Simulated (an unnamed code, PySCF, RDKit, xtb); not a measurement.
# Which structure has the formula C3H8OZn?

Only the formula C3H8OZn is given. Aim: find the structure of lowest free energy at 298.15 K, then its properties.

Plan: many cheap relaxations first (GFN2-xTB), then density-functional screening, relaxation at B3LYP/6-31G*, vibrations and a final energy. The numbers are computed, not measured.

7 further runs of the same task are left out: 7 set aside as unsound or not needed.

## Step 1: Drawing up candidates

A program enumerates the bonding patterns with one Lewis structure each (two rings at most, one unusual centre or charged pair), with their diastereomers. O–O, O–halogen and N–halogen bonds and N–N–N chains are not drawn. That gives 62 candidates.

c022 C1C[OH+][ZnH-][CH2]1; c031 CC/C=[O+]/[ZnH2-]; c049 [CH2+][Zn-]([CH3])[O]C; c062 CCC[O][ZnH]; c066 COC[CH2][ZnH]; c075 C=CC[OH+][ZnH2-]; c087 C[C@@H]1C[O+]1[ZnH2-]; c131 C=C[O+](C)[ZnH2-]; c187 C=[CH][ZnH-][OH+]C; c196 C=C[CH2][ZnH-][OH2+]; c200 [CH3][ZnH-][O+]1CC1; c247 OCC[CH2][ZnH]; c251 [CH3][Zn-]1[CH2]C[OH+]1; c256 [OH2+][Zn-]1[CH2]C[CH2]1; c280 C=[CH][Zn-]([CH3])[OH2+]; c296 C/C=[CH]\[ZnH-][OH2+]; c316 [CH3][Zn-]([CH3])[CH+]O; c328 CC(C)=[O+][ZnH2-]; c334 C[CH2][Zn-]1[CH2][OH+]1; c348 C[C]1(C)[OH+][ZnH-]1; c403 [ZnH2-][OH+]C1CC1; c406 C=[C](C)[ZnH-][OH2+]; c413 C[C@@H]1[CH2][ZnH-][OH+]1; c429 CO[CH2][Zn][CH3]; c432 C=[O+][Zn-]([CH3])[CH3]; c439 CC(C)[O][ZnH]; c454 CC/C=[O+]\[ZnH2-]; c503 C[CH+][Zn-]([CH3])[OH]; c520 C/C=[CH]/[ZnH-][OH2+]; c525 C[C@@H]1[ZnH-][O+]1C; c534 C[CH](C)[Zn][OH]; c563 CO[C@H](C)[ZnH]; c566 C[CH2][Zn][CH2]O; c601 [ZnH2-][O+]1CCC1; c648 [CH3][Zn][CH2]CO; c656 C/C=[O+]/[ZnH-][CH3]; c658 C/C=[O+]\[ZnH-][CH3]; c666 C[C@@H]1[CH2][Zn-]1[OH2+]; c670 [CH3][Zn][C@H](C)O; c673 CC[C@@H]1[OH+][ZnH-]1; and 22 more.

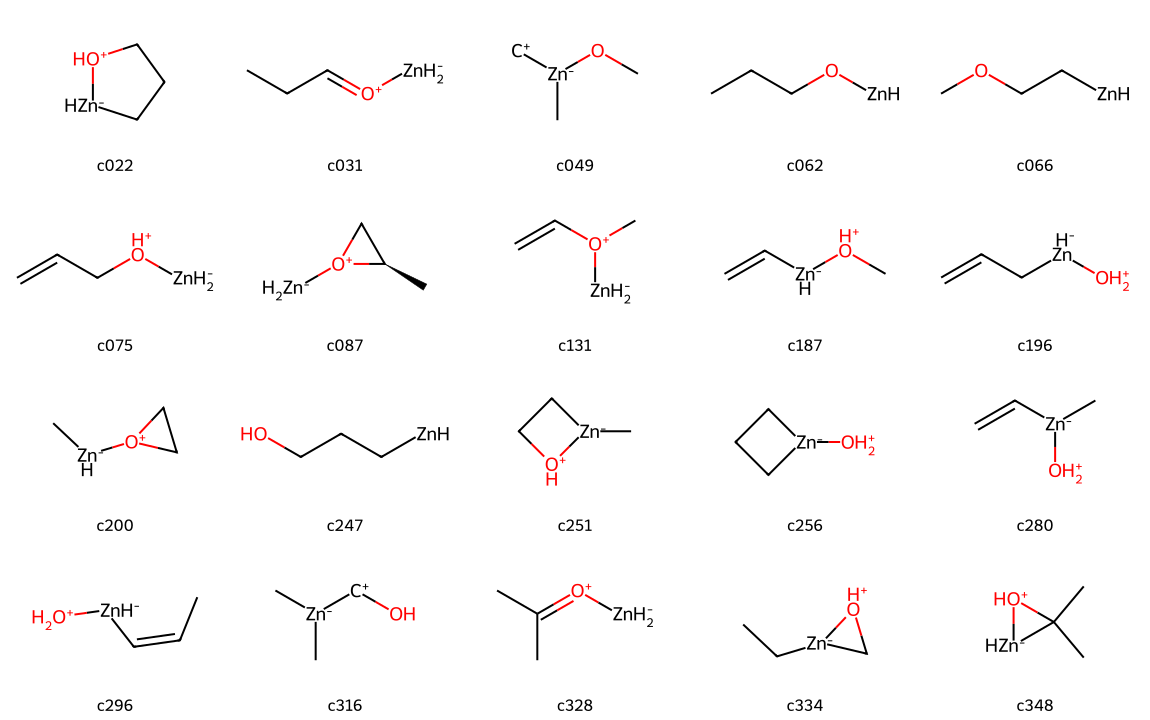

Structural formulas of the candidates (the first 20).

Candidates are built by distance geometry, with a force field where one applies, in up to four conformers (letters a to d).

## Step 2: Cheap relaxation of all starts

All 114 starts are relaxed the same way. One of them, c247a (enumerated, embedded by distance geometry and UFF), in full:

start.xyz reads:

```xyz
13
c247a
C     -0.565815     1.947478     0.679701
C     -0.406658     0.598077    -0.021237
C     -1.756689    -0.053963    -0.277091
O      0.600966     2.554870     0.887570
Zn    -2.706354    -0.360116     1.271813
H      1.032786     2.060174     1.675521
H     -1.172572     1.774977     1.664091
H     -1.166763     2.607207     0.058346
H      0.089837     0.745009    -1.004923
H      0.139401    -0.099234     0.629493
H     -2.378958     0.526503    -1.022372
H     -1.624101    -1.084424    -0.723865
H     -2.983400    -0.278792     1.668158
```

Launch:

```console
xtb start.xyz --gfn 2 --opt
```

Output (excerpt; [...] marks lines left out):

```text
* xtb version 6.7.1
[...]
          :  # basis functions                  28          :
[...]
          :  # electrons                        28          :
[...]
          :  Hamiltonian                  GFN2-xTB          :
[...]
          :  net charge                          0          :
          :  unpaired electrons                  0          :
[...]
   *** convergence criteria satisfied after 11 iterations ***
[...]
   *** GEOMETRY OPTIMIZATION CONVERGED AFTER 39 ITERATIONS ***
[...]
   *** convergence criteria satisfied after 3 iterations ***
[...]
         ::                     SUMMARY                     ::
         :::::::::::::::::::::::::::::::::::::::::::::::::::::
         :: total energy             -15.074953427544 Eh    ::
         :: gradient norm              0.000800448482 Eh/a0 ::
         :: HOMO-LUMO gap              5.611730996747 eV    ::
         ::.................................................::
         :: SCC energy               -15.227373899084 Eh    ::
         :: -> isotropic ES            0.056636614620 Eh    ::
         :: -> anisotropic ES          0.004241902062 Eh    ::
         :: -> anisotropic XC          0.004457191927 Eh    ::
         :: -> dispersion             -0.006999877943 Eh    ::
         :: repulsion energy           0.152420471541 Eh    ::
         :: add. restraining           0.000000000000 Eh    ::
         :: total charge              -0.000000000000 e     ::
         :::::::::::::::::::::::::::::::::::::::::::::::::::::
[...]
        14        2.0000           -0.3726527             -10.1404 (HOMO)
        15                         -0.1664254              -4.5287 (LUMO)
[...]
          | TOTAL ENERGY              -15.074953427544 Eh   |
          | GRADIENT NORM               0.000800448482 Eh/α |
          | HOMO-LUMO GAP               5.611730996747 eV   |
           -------------------------------------------------
[...]
```

Hardware: 2 threads of Arm Neoverse V1, shared host.

## Step 3: What the search left

92 of the 114 relaxations converged; 7 ended on a minimum already found. 85 distinct structures remain, the lowest 22 here:

```csv
label,start,SMILES after,spin,energy (kcal/mol),note
c328b,drawn,[CH3][C]([CH3])[O][ZnH2] ‡,singlet,0.0,
c439a,drawn,CC(C)[O][ZnH],singlet,0.9,
c062b,drawn,CCC[O][ZnH],singlet,4.1,
c062a,drawn,CCC[O][ZnH],singlet,6.3,
c031a,drawn,[CH3][CH2][CH][O][ZnH2] ‡,singlet,9.3,
c454b,drawn,[CH3][CH2][CH][O][ZnH2] ‡,singlet,9.9,
c348a,drawn,[CH3][CH]([CH3])[OH].[Zn] ‡,singlet,14.0,fell apart
c413b,drawn,[CH3][CH]([OH])[CH2][ZnH] ‡,singlet,15.5,
c820b,drawn,[CH3][CH]([OH])[CH2][ZnH] ‡,singlet,15.6,
c566a,drawn,[CH3][CH2][CH2][OH].[Zn] ‡,singlet,17.0,loosely bound
c031b,drawn,[CH3][CH2][CH2][OH].[Zn] ‡,singlet,17.8,fell apart
c403b,drawn,[OH][CH]1[CH2][CH2]1.[ZnH2] ‡,singlet,17.9,loosely bound
c768b,drawn,[CH3][CH2][CH2][OH].[Zn] ‡,singlet,18.1,fell apart
c413a,drawn,C[C@H](O)[CH2][ZnH],singlet,18.1,bonds changed
c563a,drawn,[CH3][CH2][O][CH3].[Zn] ‡,singlet,19.6,fell apart
c946a,drawn,[CH3][CH]([CH3])[OH].[Zn] ‡,singlet,19.8,fell apart
c726b,drawn,[CH3][CH2][O][CH3].[Zn] ‡,singlet,19.9,fell apart
c909b,drawn,[CH3][O][CH2][CH2][ZnH] ‡,singlet,20.1,
c792a,drawn,CC[CH2][Zn][OH],singlet,20.2,
c673b,drawn,[CH3][CH][CH][OH].[ZnH2] ‡,singlet,20.3,loosely bound
c670b,drawn,[CH3][CH]([CH3])[OH].[Zn] ‡,singlet,20.4,fell apart
c987b,drawn,[CH3][CH]([ZnH])[CH2][OH] ‡,singlet,20.9,
```

‡ marks the bonded skeleton alone, with all bonds drawn single: no Lewis structure was assigned that passes a check against the bond lengths.

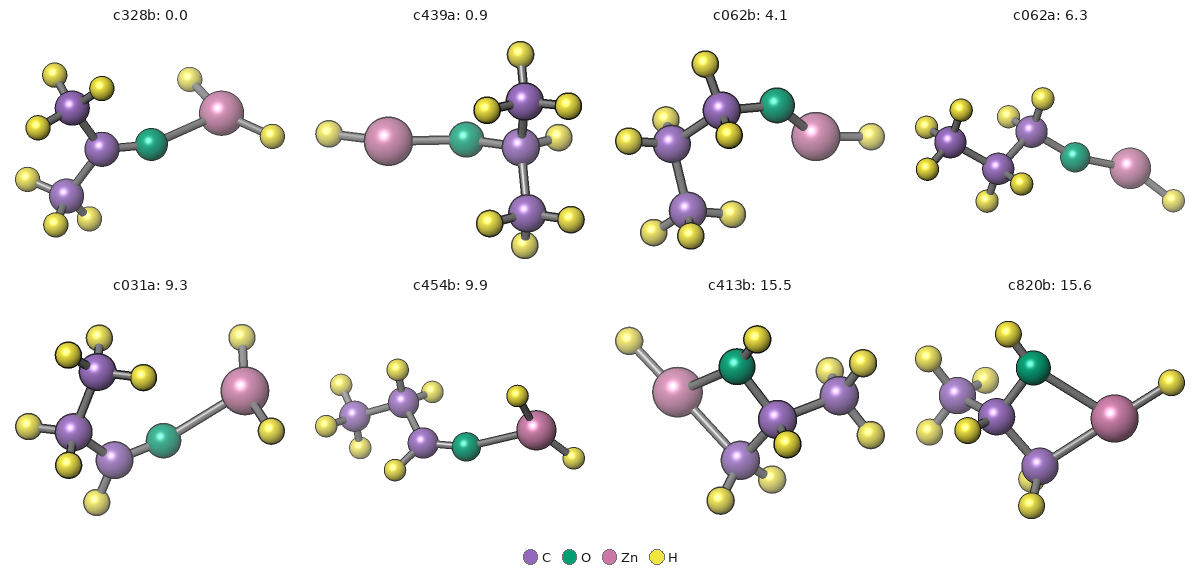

The 8 lowest minima that did not fall apart, with their GFN2-xTB energies in kcal/mol.

## Step 4: Second filter: single points

A choice of the minima (the low ones first, few conformers of a pattern, up to a cap) and the lowest that fell apart get a single point at r2SCAN-D4/def2-SVP on the tight-binding geometry, and one at HF/STO-3G for comparison. The lowest singlets are also tried as triplets at the same geometry (label ending in t). Within 40 kcal/mol but not screened, among others: c534a, c795a, c792b, c131a, c075a, c961a, c726a, c820a, c846b, c861a and 10 more. The first, c328b:

input.yaml reads:

```yaml
crystal:
  periodic: [false, false, false]
  atoms:
    - {symbol: C, position_ang: [-0.466008, 1.268152, -0.713617]}
    - {symbol: C, position_ang: [-1.213614, 0.703920, 0.458372]}
    - {symbol: C, position_ang: [-1.527012, -0.762485, 0.392841]}
    - {symbol: O, position_ang: [-1.562431, 1.392615, 1.394947]}
    - {symbol: Zn, position_ang: [-2.880134, 2.552394, 2.537422]}
    - {symbol: H, position_ang: [0.557088, 0.894590, -0.697255]}
    - {symbol: H, position_ang: [-0.925055, 0.943217, -1.644328]}
    - {symbol: H, position_ang: [-0.447592, 2.354082, -0.666312]}
    - {symbol: H, position_ang: [-0.769805, -1.311297, -0.159611]}
    - {symbol: H, position_ang: [-2.481491, -0.877379, -0.122911]}
    - {symbol: H, position_ang: [-1.640549, -1.171105, 1.394664]}
    - {symbol: H, position_ang: [-4.021054, 2.562359, 1.549377]}
    - {symbol: H, position_ang: [-2.175261, 2.881522, 3.811897]}
basis:
  gaussian: {orbitals: def2-SVP}
hamiltonian: {xc: r2scan, dispersion: d4}
scf: {lower_state_search: off}
```

Launch:

```console
dft run input.yaml --threads 2 --pin off --max-ram 4350MiB --events-out events.jsonl --progress --plain --runs-dir runs
```

Output (excerpt; [...] marks lines left out):

```text
Warning: RAYON_NUM_THREADS=2 ignored (pool sized by the plan → 2); use --threads N
Functional definition: r2SCAN
  name "r2SCAN"
[...]
1439 factors; their error is unknown
[...]
mean field -53693.20948204 eV, -1973.1890539006 hartree, gradient 9.4e-6 eV, S^2 0.000000; 0 other end points of the search recorded, 0 dependent functions left out
reference -53693.20949788 eV, -1973.1890544826 hartree; 32, 32 occupied and 95, 95 virtual orbitals, 1439 factors
Total energy: -53693.27337575 eV, -1973.1914019510 hartree
Checks for a lower state left out: stability, starts, cluster_reference, orbital_swaps, neighbouring_geometries, increment
```

Run time: 2.4 s. Hardware: 2 threads of Arm Neoverse V1, shared host.

Relative energies in kcal/mol, each column from its lowest structure that stays in one piece:

```csv
label,SMILES,spin,GFN2-xTB,HF/STO-3G,r2SCAN-D4/def2-SVP
c792a,CC[CH2][Zn][OH],singlet,20.2,8.4,0.0
c439a,CC(C)[O][ZnH],singlet,0.9,0.0,6.4
c062b,CCC[O][ZnH],singlet,4.1,7.9,8.9
c062a,CCC[O][ZnH],singlet,6.3,5.5,12.5
c348a,[CH3][CH]([CH3])[OH].[Zn] ‡,singlet,14.0,65.0,13.7
c413b,[CH3][CH]([OH])[CH2][ZnH] ‡,singlet,15.5,77.6,14.6
c820b,[CH3][CH]([OH])[CH2][ZnH] ‡,singlet,15.6,77.8,14.7
c413a,C[C@H](O)[CH2][ZnH],singlet,18.1,83.9,17.4
c566a,[CH3][CH2][CH2][OH].[Zn] ‡,singlet,17.0,66.4,18.0
c328b,[CH3][C]([CH3])[O][ZnH2] ‡,singlet,0.0,94.8,21.2
c987a,[CH3][CH]([ZnH])[CH2][OH] ‡,singlet,20.9,72.5,21.6
c987b,[CH3][CH]([ZnH])[CH2][OH] ‡,singlet,20.9,68.9,21.8
c909b,[CH3][O][CH2][CH2][ZnH] ‡,singlet,20.1,77.3,25.3
c031a,[CH3][CH2][CH][O][ZnH2] ‡,singlet,9.3,99.9,27.4
c454b,[CH3][CH2][CH][O][ZnH2] ‡,singlet,9.9,102.0,30.9
c673b,[CH3][CH][CH][OH].[ZnH2] ‡,singlet,20.3,119.2,39.6
c403b,[OH][CH]1[CH2][CH2]1.[ZnH2] ‡,singlet,17.9,112.3,45.8
c792at,CC[CH2][Zn][OH],triplet,–,–,103.7
c439at,CC(C)[O][ZnH],triplet,–,–,123.8
c062bt,CCC[O][ZnH],triplet,–,–,128.2
```

‡ marks the bonded skeleton alone, with all bonds drawn single: no Lewis structure was assigned that passes a check against the bond lengths.

Measured from c792a, GFN2-xTB misplaces c403b by 48 kcal/mol against r2SCAN-D4/def2-SVP, so minima dropped on its energies alone could hide the lowest isomer.

## Step 5: Third filter: density-functional geometries

6 candidates are relaxed at B3LYP/6-31G* (chosen among the lowest in one piece). The first, c792a:

input.yaml reads:

```yaml
crystal:
  periodic: [false, false, false]
  atoms:
    - {symbol: C, position_ang: [-0.938975, -0.736161, 0.393723]}
    - {symbol: C, position_ang: [-2.071956, 0.277538, 0.300407]}
    - {symbol: C, position_ang: [-1.555120, 1.696682, 0.105173]}
    - {symbol: O, position_ang: [0.595191, 1.468750, 2.984173]}
    - {symbol: Zn, position_ang: [-0.258470, 2.091292, 1.597091]}
    - {symbol: H, position_ang: [-1.329381, -1.740265, 0.542424]}
    - {symbol: H, position_ang: [-0.344928, -0.730080, -0.518228]}
    - {symbol: H, position_ang: [-0.289535, -0.489319, 1.236019]}
    - {symbol: H, position_ang: [-2.680248, 0.221938, 1.206667]}
    - {symbol: H, position_ang: [-2.718374, 0.018185, -0.546045]}
    - {symbol: H, position_ang: [-1.054016, 1.770083, -0.857554]}
    - {symbol: H, position_ang: [-2.387025, 2.395802, 0.088870]}
    - {symbol: H, position_ang: [1.141122, 1.858661, 3.659867]}
basis:
  gaussian:
    orbitals: 6-31G_st_-spherical.json
scf:
  lower_state_search: "off"
relax:
  f_tol: 0.003
hamiltonian:
  xc: {name: B3LYP}
```

The basis set 6-31G* is read from a file made from the Basis Set Exchange's data (not shown).

Launch:

```console
dft run input.yaml --threads 2 --pin off --max-ram 4350MiB --events-out events.jsonl --progress --plain --runs-dir runs
```

Output (excerpt; [...] marks lines left out):

```text
Warning: RAYON_NUM_THREADS=2 ignored (pool sized by the plan → 2); use --threads N
[...]
Functional definition: B3LYP
  name "B3LYP"
[...]
1253 factors; integrals over basis functions are off by at most 3.9e-4 eV
[...]
mean field -53701.05583866 eV, -1973.4774021879 hartree, gradient 1.5e-6 eV, S^2 0.000000; 0 other end points of the search recorded, 0 dependent functions left out
[...]
Atom 9 at    -2.758148     0.132462    -0.579021 Å, force     0.000051     0.000052    -0.000055 eV/Å
Atom 10 at    -0.911604     1.783974    -0.708975 Å, force     0.000115    -0.000113    -0.000181 eV/Å
Atom 11 at    -2.199618     2.424374     0.292948 Å, force    -0.000055     0.000233     0.000088 eV/Å
Atom 12 at     0.757532     2.215931     3.812482 Å, force     0.001356    -0.000406    -0.002681 eV/Å
Dipole moment:    -0.399530    -0.017261     0.005332 e Å
Checks for a lower state left out: stability, starts, cluster_reference, orbital_swaps, neighbouring_geometries, increment
```

It took 1.7 min on 2 threads of Arm Neoverse V1, shared host.

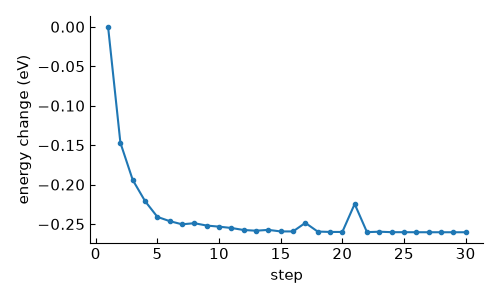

Energy along the run, all evaluated steps.

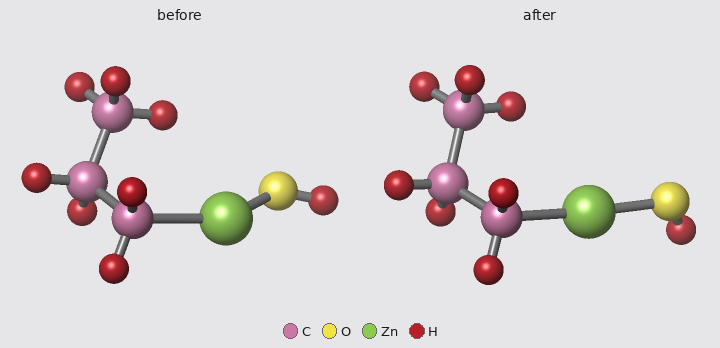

Before and after, at one scale.

After the run. Bond lengths: C1–C2 1.532 Å, C2–C3 1.538 Å, C3–Zn5 1.914 Å, O4–Zn5 1.766 Å, C1–H6 1.096 Å, C1–H7 1.097 Å, C1–H8 1.100 Å, C2–H9 1.099 Å, C2–H10 1.100 Å, C3–H11 1.099 Å, C3–H12 1.097 Å, O4–H13 0.968 Å. Some angles: C1–C2–C3 113.2°, C2–C3–Zn5 112.2°, C3–Zn5–O4 176.0°, C1–C2–H9 109.0°, C1–C2–H10 108.9°, C3–C2–H9 109.9°, C3–C2–H10 109.8°, C2–C1–H6 112.0°, C2–C1–H7 111.1°, C2–C1–H8 110.8°.

(Part 1 of 3 ends here.)
